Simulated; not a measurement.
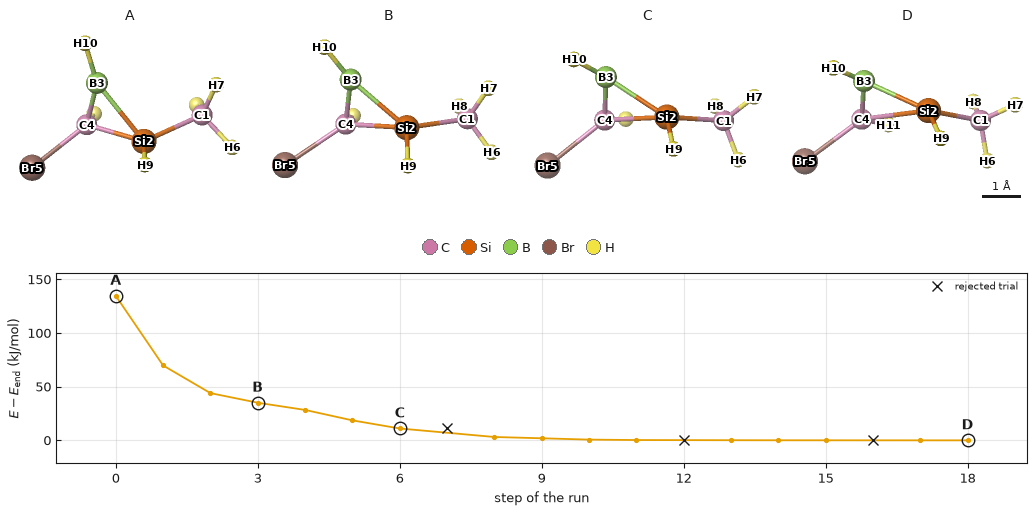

Frames of a relaxation of C2H6BBrSi (coarse preliminary run), marked on the history of the run. The picture is a ball-and-stick view, seen face on.

The start comes from a force field.

Computed with RKS PBE-D4/def2-SVP. (force threshold 0.03 eV/Å; at most 200 steps)

Q: What happens along the run?

A: Over 15 accepted moves (18 points after the start) the energy falls by 134.7 kJ/mol. The largest force component goes from 3.2 to 0.0064 eV/Å. The line search rejected the trial steps at points 7, 12, 16 of the run, counted from 0. The largest move after the best rigid fit is that of H10, 1.08 Å. By element the largest moves are H 1.08 Å, Si 0.96 Å, Br 0.78 Å, B 0.29 Å, C 0.18 Å. Some distances before and after: Si2–Br5 3.113 → 3.938 Å, Si2–C4 1.798 → 2.214 Å, Si2–B3 2.019 → 1.918 Å, C1–H6 1.187 → 1.109 Å. Bond angles that change, for instance: Si2–C4–Br5 114.3° → 143.6°, C1–Si2–B3 104.9° → 130.8°, Si2–C4–H11 110.6° → 85.5°. The run took 14 s on 4 threads of AMD EPYC 9R45 96-Core (shared host). From step 0 to 3: H10 moves most (0.54 Å), energy −99.6 kJ/mol. From step 3 to 6: H atoms move most (0.51 Å), energy −24.0 kJ/mol. From step 6 to 18: H9 moves most (0.39 Å), energy −11.1 kJ/mol.

```json
{"step": "0", "E − E(0), kJ/mol": "0.00", "largest force component, eV/Å": "3.1610", "note": ""}
{"step": "1", "E − E(0), kJ/mol": "-64.89", "largest force component, eV/Å": "1.2821", "note": ""}
{"step": "2", "E − E(0), kJ/mol": "-90.66", "largest force component, eV/Å": "0.4469", "note": ""}
{"step": "3", "E − E(0), kJ/mol": "-99.62", "largest force component, eV/Å": "0.4424", "note": ""}
{"step": "4", "E − E(0), kJ/mol": "-106.33", "largest force component, eV/Å": "0.4553", "note": ""}
{"step": "5", "E − E(0), kJ/mol": "-116.05", "largest force component, eV/Å": "0.7300", "note": ""}
{"step": "6", "E − E(0), kJ/mol": "-123.62", "largest force component, eV/Å": "0.7464", "note": ""}
{"step": "7", "E − E(0), kJ/mol": "-122.93", "largest force component, eV/Å": "0.8903", "note": "rejected"}
{"step": "8", "E − E(0), kJ/mol": "-131.55", "largest force component, eV/Å": "0.3741", "note": ""}
{"step": "9", "E − E(0), kJ/mol": "-132.74", "largest force component, eV/Å": "0.1940", "note": ""}
{"step": "10", "E − E(0), kJ/mol": "-133.99", "largest force component, eV/Å": "0.1526", "note": ""}
{"step": "11", "E − E(0), kJ/mol": "-134.39", "largest force component, eV/Å": "0.0888", "note": ""}
{"step": "12", "E − E(0), kJ/mol": "-134.20", "largest force component, eV/Å": "0.1328", "note": "rejected"}
{"step": "13", "E − E(0), kJ/mol": "-134.55", "largest force component, eV/Å": "0.0519", "note": ""}
{"step": "14", "E − E(0), kJ/mol": "-134.61", "largest force component, eV/Å": "0.0555", "note": ""}
{"step": "15", "E − E(0), kJ/mol": "-134.63", "largest force component, eV/Å": "0.0936", "note": ""}
{"step": "16", "E − E(0), kJ/mol": "-134.58", "largest force component, eV/Å": "0.0813", "note": "rejected"}
{"step": "17", "E − E(0), kJ/mol": "-134.66", "largest force component, eV/Å": "0.0372", "note": ""}
{"step": "18", "E − E(0), kJ/mol": "-134.67", "largest force component, eV/Å": "0.0064", "note": ""}
```
